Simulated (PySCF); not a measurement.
C4H6O2Si (SMILES C=C1[SiH2][C@H]1OC=O)

Input file:

```
{"job": {"kind": "uv", "xc": "CAM-B3LYP", "basis": "def2-SVPD", "nstates": 8, "ntriplets": 3}, "charge": 0, "multiplicity": 1}
C     -1.948225    -1.035570    -0.395460
C     -1.155979    -0.198006     0.238823
Si    -0.482196     0.657861     1.744892
C      0.166192     0.456199    -0.050721
O      1.233091    -0.440388    -0.348035
C      2.203836    -0.010173    -1.120191
O      2.307661     1.071381    -1.627492
H     -2.845334    -1.428294     0.056559
H     -1.743099    -1.356841    -1.407287
H      0.131693    -0.164427     2.769485
H     -0.977848     1.973787     2.100911
H      0.162529     1.297581    -0.739877
H      2.943291    -0.822624    -1.239334
```

Run with:

```sh
OMP_NUM_THREADS=1 python probes_run.py task.json out
```

Geometry: GFN2-xTB.

Theory: CAM-B3LYP/def2-SVPD, SCF density, gas phase (PySCF 2.14.0).

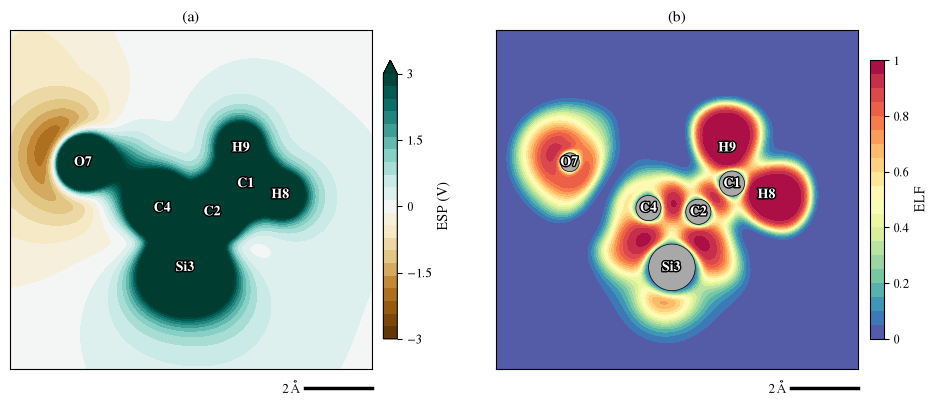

Figure 1. (a) molecular electrostatic potential; (b) electron localisation function on the plane of atoms H8, C1 and H9. Grey discs cover the atomic cores in the ELF map.

### What do the fields say about this system?

The section cuts through C, Si, O and H sites. C–C (1.32 Å): the ELF peaks at about 0.90 between the atoms: a short, multiple covalent bond. C–Si (1.86 Å): the ELF peaks at about 0.85 between the atoms; a covalent bond. C–H (1.08 Å): the ELF climbs to about 1 towards the hydrogen, as it does in any bond to H (an ordinary covalent bond to hydrogen). C–C (1.50 Å): the ELF peaks at about 0.95 between the atoms, as expected for a covalent bond. C–Si (1.92 Å): the ELF peaks at about 0.85 between the atoms; a shared electron pair. The ELF also peaks beside O7, away from the bonds: lone-pair regions. In this plane, outside the dense part of the molecule, the potential is most negative (−2.1 V) near O7.

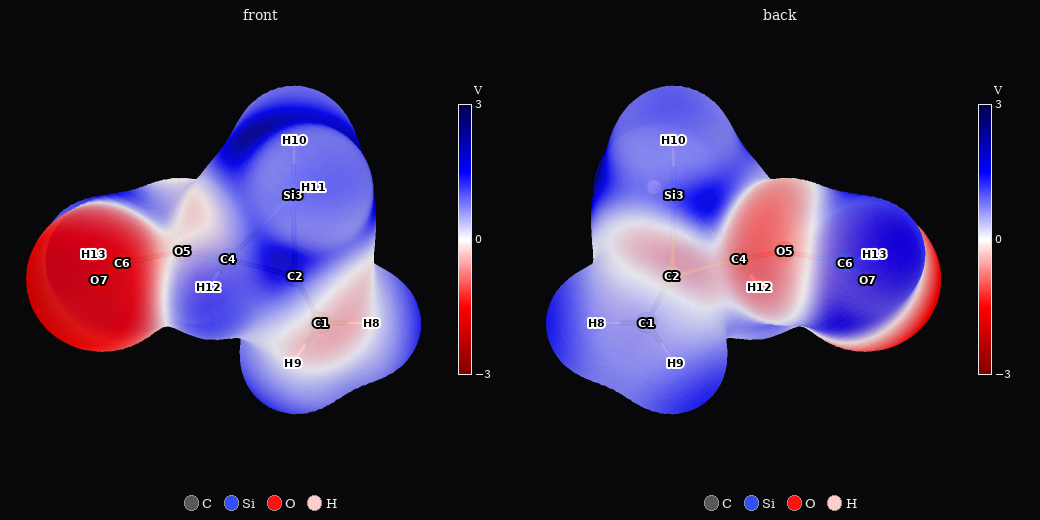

Figure 2. The molecular electrostatic potential painted on the density surface at 0.004 e/bohr³, seen from the front and from behind; red is negative and blue positive.

### Describe the electrostatic potential map.

The most negative region (about −1.9 V, or −44 kcal/mol for a unit charge) lies over O7, the most positive (about +2.4 V, or +55 kcal/mol for a unit charge) over Si3. O7 is a likely acceptor of a hydrogen bond.

### How polar is the molecule by this calculation?

Its dipole moment is 2.88 D.

Cost: the TDDFT CAM-B3LYP/def2-SVPD run behind this (13 atoms in its input) took 40 s of wall time on one thread of Arm Neoverse V1, with a peak memory of 0.89 GiB. The host was shared, so the time is rough.
